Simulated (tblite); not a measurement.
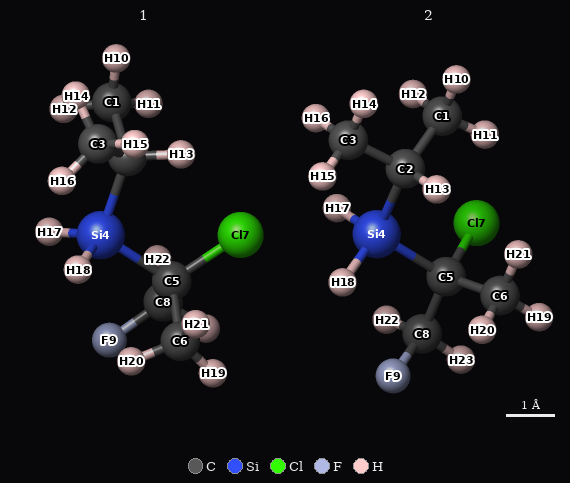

Two geometries of C6H14ClFSi, drawn at one scale. One is the start of a relaxation, the other its converged end. Style: ball-and-stick. Shown from a free direction.

The calculation used tblite, GFN2-xTB geometry optimisation, gas phase. 

Question: Which one is relaxed?

Answer: Structure 2 is the relaxed one. Over 282 geometry steps the energy falls by 21.9 kcal/mol. The atom that moves furthest after the best rigid fit is H15 (2.21 Å). Largest moves by element: H 2.21 Å, Cl 2.14 Å, F 1.41 Å, C 1.26 Å, Si 0.25 Å. Among the contacts that change: C2–Si4 1.845 → 1.907 Å, C3–H15 1.134 → 1.087 Å, C2–H13 1.142 → 1.096 Å, Si4–C5 1.882 → 1.928 Å. Bond angles that change, for instance: C5–Si4–H17 113.6° → 105.7°, H19–C6–H21 115.7° → 108.5°, Cl7–C5–C8 111.2° → 104.8°. Groups turn about Si4–C5 by about 75°, C2–C3 by about 50°, C2–Si4 by about 40°. The run took 5.1 s on 1 thread of Arm Neoverse N1, with other jobs on the host.
